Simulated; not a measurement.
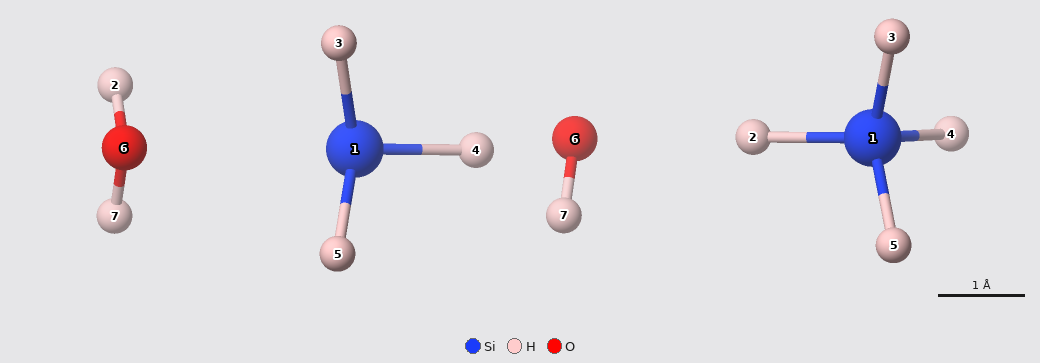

Two geometries of SiH₅O (multiplicity 2), drawn at one scale. One is the start of a relaxation, the other its converged end. Style: ball-and-stick. Shown at a tilt.

All numbers below come from UKS PBE/6-31G* in the program. Settings: collinear spin; force threshold 0.03 eV/Å; at most 50 steps.

Q: Which geometry has the lower energy?

A: The left one is the relaxed one. The run was meant to prepare an end point of a later path (reaction) calculation, from a guessed geometry; whether the relaxed structure still is that end point isn't judged here. H2 moves most after the best rigid fit: 1.57 Å. Largest moves by element: H 1.57 Å, O 1.23 Å, Si 0.31 Å. Near-neighbour distances that change, for instance: Si1–H2 1.477 → 2.970 Å, H2–O6 2.204 → 0.979 Å, Si1–O6 3.681 → 2.701 Å, Si1–H4 1.497 → 1.513 Å. New bonds form, among them: H2–O6 (2.20 → 0.98 Å). Bonds break, among them: Si1–H2 (1.48 → 2.97 Å). The energy falls by 29.8 kcal/mol in 27 accepted moves (31 points after the start). The largest force component goes from 0.68 to 0.0059 eV/Å. The line search rejected the trial steps at points 5, 14, 17, 23 of the run, counted from 0. The forces were under the threshold at step 22 (counted from 0), but the run went on from there. Cost: 52 s on 1 thread of Arm Neoverse V1, with other jobs on the host, peak memory 0.12 GiB.

Limits of the set-up: the start holds two separate molecules, 2.2 Å apart at their closest, whose relative position is a soft coordinate and is computed without a dispersion correction.
